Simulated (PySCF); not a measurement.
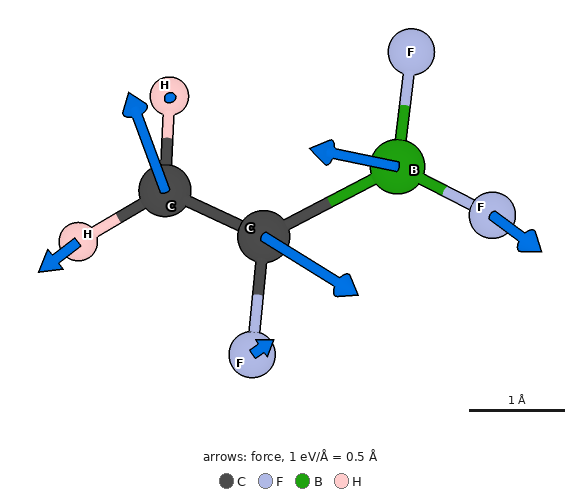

Starting geometry of C2H2BF3 with the computed forces as blue arrows. A ball-and-stick model, seen at a tilt.

The start comes from GFN2-xTB. Its atoms were then displaced at random by about 0.01 Å.

All numbers below come from PBE0-D3(BJ)/def2-SVP geometry optimisation, gas phase in PySCF 2.14.0, density-fitted response routines. 

Question: What follows when this structure is relaxed?

Answer: It isn't relaxed: the largest force vector, on a C atom, is 2.73 eV/Å. The final displacements follow the starting forces only in part (cosine between the two patterns 0.51). An F atom moves most after the best rigid fit: 0.073 Å. By element the largest moves are F 0.073 Å, B 0.037 Å, H 0.030 Å, C 0.028 Å. Among the contacts that change: B–C 1.600 → 1.561 Å, C–C 1.300 → 1.335 Å, B–F 1.281 → 1.313 Å, C–H 1.065 → 1.093 Å. Among the angles between lasting bonds that change: C–C–F 116.9° → 120.4°, H–C–H 116.6° → 119.1°, C–B–F 124.1° → 121.6°. The energy falls by 0.129 eV in 9 geometry steps. The run took 25 s on 1 thread of Arm Neoverse V2 (shared host).
